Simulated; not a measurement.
# A convergence test on MoS2 (2H monolayer): k mesh of the density

How far can the k mesh of the density be lowered for the gap of MoS2 (2H monolayer)?

Calculated with an electronic-structure code; DFT, PBE, plane waves, PAW.

## 1. Set-up

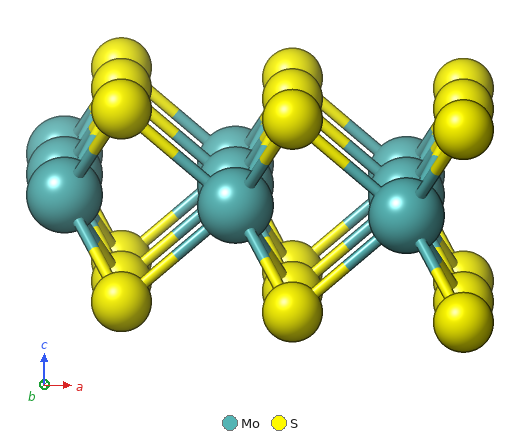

The starting structure, seen nearly edge on (molybdenum teal, sulfur yellow). 3×3×1 cells are drawn.

The cell holds 3 atoms: 1 Mo and 2 S. Its edges and angles: a = 3.185 Å, b = 3.185 Å, c = 30.573 Å, α = 90.0°, β = 90.0°, γ = 120.0°. Vacuum lies along c.

As a file:

```cif
data_structure
_symmetry_space_group_name_H-M 'P 1'
_symmetry_Int_Tables_number 1
_cell_length_a 3.1852
_cell_length_b 3.1852
_cell_length_c 30.5725
_cell_angle_alpha 90.000
_cell_angle_beta 90.000
_cell_angle_gamma 120.000
_cell_volume 268.62
loop_
_atom_site_label
_atom_site_type_symbol
_atom_site_fract_x
_atom_site_fract_y
_atom_site_fract_z
_atom_site_occupancy
Mo1 Mo 0.33333 0.66667 0.29438 1
S2 S 0.66667 0.33333 0.34549 1
S3 S 0.66667 0.33333 0.24327 1
```

The structure was relaxed with PBE. The runs that relaxed it are not among those shown. The default PAW set here is soft_2. Its files were made with PBE. The Coulomb interaction is cut off across the vacuum.

## 2. k mesh of the density: 3×3×1

The input, input.yaml:

```yaml
crystal:
  lattice:
    - [3.1851853688, 0.0, 0.0]
    - [-1.5925926844, 2.7584514451, 0.0]
    - [0.0, 0.0, 30.5725179208]
  atoms:
    - { symbol: Mo, position: [0.3333333333, 0.6666666667, 0.2943820337] }
    - { symbol: S, position: [0.6666666667, 0.3333333333, 0.3454928688] }
    - { symbol: S, position: [0.6666666667, 0.3333333333, 0.2432711985] }
  periodic: [true, true, false]
kpoints:
  mp_grid: { grid: [3, 3, 1] }
  band_path:
    path: [[0.0, 0.0, 0.0], [0.5, 0.0, 0.0], [0.3333333333, 0.3333333333, 0.0]]
    npoints: 1
hamiltonian:
  xc: pbe
scf:
  occupations: { method: fixed }
  n_extra_bands: 5
output:
  eigenvalues: true
  forces: true
  stress: true
```

The run is started by

```
dft run input.yaml --threads 2 --pin off --max-ram 92160MiB --backend cuda --events-out ev --progress --plain --runs-dir out --devices 1 --max-vram 13GiB  # rebuilt from the run's record
```

Numbers of over 12 decimals in the logs are rounded to 6 here.

The log of the run:

```text
scf.n_extra_bands = 5 over 13 filled bands (N_el = 26.0): the run solves 18 bands
GPUs: using 1 of 1 available (devices: 1).
Engine: dft, x86_64-unknown-linux-gnu
Pseudopotentials: kind: paw
Pseudopotential: Mo, paw, valence charge 14, recommended cutoff 420 eV (normal), Mo.paw
Pseudopotential: S, paw, valence charge 6, recommended cutoff 420 eV (normal), S.paw
Functional definition: PBE
  parameter kappa = 0.804
  parameter beta = 0.066725
  exchange = pbe_x(kappa = kappa, mu = beta*pi^2/3)
  correlation = pbe_c(beta = beta)
device memory: the entry about to start is reckoned to put 2.2 GiB on a device that reports 63.6 GiB free (of which the cap on the GPU budget leaves the run 13.0 GiB)
GPU FFT provider: cuFFT
GPU libraries: cuBLAS 13.8.2, cuFFT 12.4.0, cuSOLVER 12.3.4
Crystal: 3 atoms, lattice volume = 268.616 Å³
Basis set: ecut = 420 eV, 5275 PW (Γ), exchange–correlation on 48×48×432 points (8 copies of the dense FFT grid, shifted against one another)
Bands: 18, of which v1, the nominal top of the filled ones, is band 13 counted from 1 (12 counted from 0)
Symmetry: 12 space group operations
Space group: P-6m2 (ITA 187), of the structure as read, at distance tolerance 6.5e-5 Å
k-points: 3 of 9 (time reversal used)
Non-local potential: Mo, projectors of the file, l = 0: 3, l = 1: 2, l = 2: 2, l = 3: 1
Non-local potential: S, projectors of the file, l = 0: 2, l = 1: 2, l = 2: 2
PAW form: soft (Blöchl's): semilocal exchange-correlation on the pseudo side does not see the compensation charge
PAW one-centre angular grid: Mo, 590 points (default); XC on 64 Gauss nodes
PAW one-centre angular grid: S, 110 points (default); XC on 64 Gauss nodes
Initial density: superposition of atomic densities (neutral atoms: chi_scale 0, normalization atom), corrected by the library's trained network
Initial wavefunctions: pseudopotential atomic-orbital guess
GPU buffer pool allocated for 124416 grid points (all kernels)
GPU transforms: local potential and band sums: pruned to the plane-wave sphere, on 24×24×216
Functional: x = pbe(κ = 0.804, μ = 0.219515), c = pbe(β = 0.066725)
SCF iter   1: F=—  HF=-6762.849554 eV  |F-HF|=—  |Δ(HF+E_count)|=         —  Δρ=4.09e-3  dr2=5.98e-2  ethr=1.77e-3  ⟨swp⟩=8.0  Hψ=370  notcnv=0  defer=9
preconditioner: auto → none  [insulator: Δε(μ)=1.645 eV  Ē_g=8.869 eV  n_scr=16 (ndim 8)  ℏωp=9.6 eV  f_vac=0.770  ε∞_Penn≈2.2]
SCF iter   2: F=—  HF=-6762.890670 eV  |F-HF|=—  |Δ(HF+E_count)|=   4.11e-2  Δρ=6.15e-3  dr2=3.23e-1  ethr=2.30e-4  ⟨swp⟩=5.0  Hψ=154  notcnv=0  defer=9  recentre
SCF iter   3: F=—  HF=-6762.847231 eV  |F-HF|=—  |Δ(HF+E_count)|=   4.34e-2  Δρ=2.17e-3  dr2=8.77e-3  ethr=2.30e-4  ⟨swp⟩=4.0  Hψ=102  notcnv=0  defer=9
SCF iter   4: F=—  HF=-6762.850293 eV  |F-HF|=—  |Δ(HF+E_count)|=   3.06e-3  Δρ=3.52e-4  dr2=2.02e-4  ethr=3.37e-5  ⟨swp⟩=3.7  Hψ=138  notcnv=0  defer=9
SCF iter   5: F=—  HF=-6762.850437 eV  |F-HF|=—  |Δ(HF+E_count)|=   1.44e-4  Δρ=1.13e-4  dr2=1.31e-5  ethr=7.76e-7  ⟨swp⟩=3.7  Hψ=137  notcnv=0  defer=9
SCF iter   6: F=—  HF=-6762.850498 eV  |F-HF|=—  |Δ(HF+E_count)|=   6.11e-5  Δρ=2.67e-5  dr2=1.23e-6  ethr=5.03e-8  ⟨swp⟩=3.0  Hψ=89  notcnv=0  defer=9
SCF iter   7: F=-6762.850499 eV  HF=-6762.850499 eV  |F-HF|=3.00e-8  |Δ(HF+E_count)|=   6.75e-7  Δρ=4.15e-6  dr2=3.74e-8  ethr=3.85e-10  ⟨swp⟩=21.3  Hψ=623  notcnv=0
SCF 1 converged in 7 iterations: F = -6762.850499 eV  dr2 = 3.74e-8
[...]
device memory: the entry about to start is reckoned to put 1.4 GiB on a device that reports 69.1 GiB free (of which the cap on the GPU budget leaves the run 13.0 GiB)
NSCF: frozen V_eff on 3 k-points
SCF converged after 7 iterations
Free energy (F): -6762.850499 eV
Harris-Foulkes:  -6762.850499 eV  (|F-HF|=3.00e-8)
Internal energy: -6762.850499 eV  (E = F + TS)
E sigma→0 (E₀):  -6762.850499 eV
Fermi energy:    -5.895875 eV
--- Per-component energies (eV) ---
  E_band       = -575.662537
  E_kinetic    = 654.804335
  E_local      = -45059.895389  (includes V_loc(G=0)·N_el)
  E_nonlocal   = 199.306550
  E_hartree    = 22093.872997
  E_xc         = -377.932625
  E_vxc        = -404.214623  (∫ρ·V_xc dr)
  E_paw        = -4401.556149  (= ΣΔE_a)
  E_vpaw       = -153.390891  (= ΣTr[D̂ρ^β])
  E_aug_tail   = 0.000043  (compensation charges beyond the density's cutoff)
  E_ewald      = 20128.549740
  E_smearing   = -0.000000  (= −TS)
  E_closure    = 0.000000  (closes the sum)
  Σ components = -6762.850499   (vs F -6762.850499, Δ=0.00e0)
--- Forces (eV/Å), atoms counted from 1 ---
  atom   1  Mo    -0.00000000     0.00000000     0.00000000
  atom   2  S     -0.00000000     0.00000000    -0.15790695
  atom   3  S     -0.00000000     0.00000000     0.15790695
  max |Σ_I F_I| component: 1.06e-16 eV/Å
--- 2D stress c σ (N/m, compression-positive) ---
        0.093460      -0.000000       0.000000
       -0.000000       0.093460       0.000000
        0.000000       0.000000       0.000000
  P = ½ c Tr σ = 0.0935 N/m
--- Band table (eV) ---
  k-point 0: bands = [... 9 lower, -7.7392, -7.4486, -7.4486, -5.9469, -3.1984, -3.1984, -2.9434, -2.9434, ... 1 higher]
  k-point 1: bands = [... 9 lower, -8.7884, -7.5891, -7.3118, -6.8785, -3.6809, -3.5882, -2.5564, -1.8712, ... 1 higher]
  k-point 2: bands = [... 9 lower, -9.4884, -8.8503, -8.1054, -5.8959, -4.2569, -2.8825, -2.3517, -1.0772, ... 1 higher]
```

Wall time 11 s (1 × NVIDIA H100 80GB HBM3 (shared by 6 runs) with 2 threads of AMD EPYC 7R13 (Zen 3), shared host); peak memory 0.97 GiB; 4.1 s of CPU time.

In the SCF lines HF is the Harris–Foulkes energy and dr2 the Hartree energy of the density residual, in eV; the loop may stop once dr2 is under the threshold and the program's other checks hold. Hψ counts applications of the Hamiltonian.

Numbers from this step:

```
gap                  : 1.639 eV
valence top at       : K
conduction bottom at : K
least direct gap     : 1.639 eV
```

The gap is direct, at (0.333, 0.333, 0.000).

## 3. k mesh of the density: 6×6×1

Edit input.yaml of step 2 so:

```diff
@@ -11,3 +11,3 @@
 kpoints:
-  mp_grid: { grid: [3, 3, 1] }
+  mp_grid: { grid: [6, 6, 1] }
   band_path:
```

The log of the run:

```text
[...]
GPUs: using 1 of 1 available (devices: 1).
[...]
GPU FFT provider: cuFFT
GPU libraries: cuBLAS 13.8.2, cuFFT 12.4.0, cuSOLVER 12.3.4
Crystal: 3 atoms, lattice volume = 268.616 Å³
Basis set: ecut = 420 eV, 5275 PW (Γ), exchange–correlation on 48×48×432 points (8 copies of the dense FFT grid, shifted against one another)
[...]
k-point 0: bands = [... 9 lower, -7.7037, -7.4455, -7.4455, -5.9388, -3.1875, -3.1875, -2.9389, -2.9389, ... 1 higher]
  k-point 1: bands = [... 9 lower, -8.1445, -7.9902, -7.0150, -6.2253, -3.6431, -3.3741, -3.3221, -2.5991, ... 1 higher]
  k-point 2: bands = [... 9 lower, -8.7808, -7.5512, -7.3097, -6.9015, -3.7344, -3.6077, -2.5619, -1.8652, ... 1 higher]
  k-point 6: bands = [... 9 lower, -9.4813, -8.8008, -8.0796, -5.9584, -4.2865, -2.8786, -2.4129, -1.0993, ... 1 higher]
[key lines of the parts left out:]
SCF converged after 7 iterations
Free energy (F): -6762.814708 eV
Fermi energy:    -5.938825 eV
P = ½ c Tr σ = -0.0308 N/m
```

The job ended after 10 s (1 × NVIDIA H100 80GB HBM3 (shared by 6 runs) with 2 threads; peak memory 0.98 GiB).

Numbers from this step:

```yaml
gap: 1.652 eV
valence_top_at: Γ
conduction_bottom_at: K
least_direct_gap: 1.672 eV
```

The gap is 1.652 eV, +0.013 eV from the run before at this level.

## 4. k mesh of the density: 12×12×1 (the default)

input.yaml, the sections that differ from step 3:

```yaml
kpoints:
  mp_grid: { grid: [12, 12, 1] }
  band_path:
    path:
      - [0, 0, 0]
      - [0.5, 0, 0]
      - [0.3333333333333, 0.3333333333333, 0]
      - [0, 0, 0]
    npoints: 10
scf:
  occupations: { method: fermi_dirac, width: 0.02 }
  n_extra_bands: 5
output:
  eigenvalues: true
  forces: true
  stress: true
  write_density: true
  write_potential: true
  elf: true
  volumetric_format: npy
# crystal, hamiltonian: as in step 3
```

The log of the run:

```text
[...]
GPUs: using 1 of 1 available (devices: 1).
[...]
GPU FFT provider: cuFFT
GPU libraries: cuBLAS 13.8.2, cuFFT 12.4.0, cuSOLVER 12.3.4
Crystal: 3 atoms, lattice volume = 268.616 Å³
Basis set: ecut = 420 eV, 5275 PW (Γ), exchange–correlation on 48×48×432 points (8 copies of the dense FFT grid, shifted against one another)
[...]
k-point 0: bands = [... 9 lower, -7.7047, -7.4464, -7.4464, -5.9395, -3.1885, -3.1885, -2.9406, -2.9406, ... 1 higher]
  k-point 1: bands = [... 9 lower, -8.1981, -7.6086, -7.1090, -5.9917, -3.3216, -3.2158, -3.0557, -3.0099, ... 1 higher]
  k-point 2: bands = [... 9 lower, -8.1462, -7.9911, -7.0160, -6.2262, -3.6446, -3.3750, -3.3238, -2.6002, ... 1 higher]
  k-point 18: bands = [... 9 lower, -9.4828, -8.8017, -8.0807, -5.9606, -4.2871, -2.8796, -2.4150, -1.1001, ... 1 higher]
[key lines of the parts left out:]
SCF converged after 7 iterations
Free energy (F): -6762.816013 eV
Fermi energy:    -5.112619 eV
P = ½ c Tr σ = -0.0295 N/m
```

It took 8.1 s on 1 × NVIDIA H100 80GB HBM3 (shared by 6 runs) with 2 threads; peak memory 1 GiB.

This step gave:

| Item | Value |
| --- | --- |
| gap | 1.652 eV |
| valence top at | Γ |
| conduction bottom at | K |
| least direct gap | 1.673 eV |

The gap is 1.652 eV, as in the run before at this level.

## 5. The series

Differences are against the last row; a negative gap means that bands overlap, and a run with a band path holds that path's time. Times are wall times on 1 × NVIDIA H100 80GB HBM3 (shared by 6 runs) with 2 threads of AMD EPYC 7R13 (Zen 3), shared host, good to a factor of about two.

| k mesh of the density | gap (eV) | direct gap (eV) | gap error (eV) | energy error (meV/atom) | irreducible k | time |
| --- | --- | --- | --- | --- | --- | --- |
| 3×3×1 | 1.639 | 1.639 | −0.013 | −11.5 | 3 | 11 s |
| 6×6×1 | 1.652 | 1.672 | +0.000 | +0.4 | 7 | 10 s |
| 12×12×1 | 1.652 | 1.673 | +0.000 | +0.0 | 19 | 8.1 s |

## 6. Outcome

```yaml
3x3x1: 1.639 eV
6x6x1: 1.652 eV
12x12x1: 1.652 eV
```

The gap holds to 0.02 eV from 3×3×1 on, the cheapest setting tried. At 3×3×1 the gap is off by −0.013 eV and the energy by −11 meV/atom. The gap is read over the mesh and added points near the edges, so meshes differ mainly through the density and, for a hybrid, the exchange operator.

[Paths, hosts, dates, memory and timing lines, banners, echoed tables and standing remarks are left out of the program output.]

[Logs are printed without paths, hosts, clocks, repeated set-up lines and the standing remarks that a program may print on its own settings, such as how far it seeks lower states.]

[Runs of the session that timed out or met a known fault of the program may be left out.]

[Cells called generated may have been cut or substituted from an entry of the Crystallography Open Database or the Materials Project.]

[Hosts, paths, dates, database ids (printed as entryN), source tags and the programs' standing remarks are cut or masked in the printed files.]
